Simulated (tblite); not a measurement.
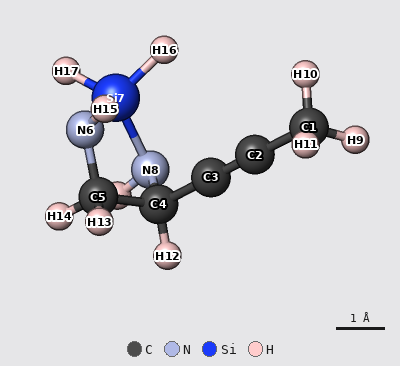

This is the input geometry for a relaxation of C₅H₁₀N₂Si. A ball-and-stick model, seen at a tilt.

Computed with GFN2-xTB geometry optimisation, gas phase in tblite 0.8.0.

```xyz
18

C     3.1729    0.6072    0.5058
C     1.8734    0.0598    0.0512
C     0.8189   -0.3997   -0.3247
C    -0.4671   -0.9224   -0.8269
C    -1.3139   -1.2402    0.3798
N    -1.6130   -0.0052    1.0729
Si   -1.6749    1.1697   -0.2787
N    -1.1662    0.0730   -1.6115
H     3.8830    0.6888   -0.3622
H     2.9991    1.6593    0.8427
H     3.5396   -0.0253    1.3130
H    -0.2977   -1.8461   -1.4208
H    -0.8722   -1.9945    1.0576
H    -2.2917   -1.6074   -0.0317
H    -0.9315    0.2559    1.8063
H    -0.6821    2.2182   -0.0028
H    -3.0065    1.7357   -0.4738
H    -1.9789   -0.4205   -2.0372
```

Q: Predict the outcome.

A: The atom that moves furthest after the best rigid fit is H18 (1.63 Å). Largest moves by element: H 1.63 Å, C 0.35 Å, Si 0.33 Å, N 0.28 Å. Some distances before and after: Si7–N8 1.799 → 1.722 Å, N6–Si7 1.792 → 1.719 Å, N8–H18 1.042 → 1.007 Å, C1–C2 1.482 → 1.447 Å. Among the angles between lasting bonds that change: C4–N8–Si7 98.9° → 111.6°, Si7–N6–H15 113.1° → 124.6°, Si7–N8–H18 111.8° → 123.1°. Among other motions, torsion angles change about C4–C5 by about 25°. After 108 geometry steps the energy has fallen by 16.2 kcal/mol.

The structure at the end:

```xyz
18

C     3.3523    0.4314    0.2622
C     2.0242   -0.0403   -0.0676
C     0.9323   -0.4627   -0.3257
C    -0.4210   -0.8728   -0.6750
C    -1.2409   -1.1906    0.5851
N    -1.7824    0.0691    1.0387
Si   -2.0024    1.1872   -0.2486
N    -1.1510    0.1820   -1.3583
H     3.9877    0.4128   -0.6232
H     3.2996    1.4527    0.6387
H     3.7953   -0.2048    1.0282
H    -0.3640   -1.7600   -1.3238
H    -0.6031   -1.6340    1.3576
H    -2.0321   -1.9106    0.3317
H    -2.3895   -0.0088    1.8362
H    -1.3995    2.4552    0.1700
H    -3.3488    1.3596   -0.8039
H    -0.6653    0.5409   -2.1635
```

After the run, drawn alike:

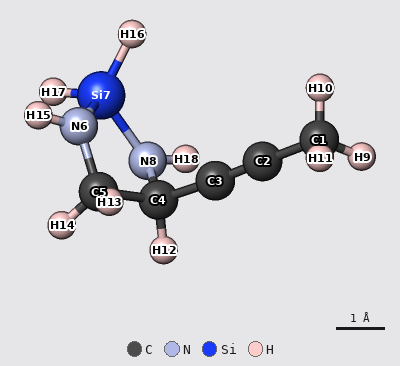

Timing: the GFN2-xTB geometry optimisation behind this (18 atoms in its input) needed 1.4 s (wall time) on one thread of Arm Neoverse N1, with a peak memory of 0.18 GiB. The host was shared with other jobs.
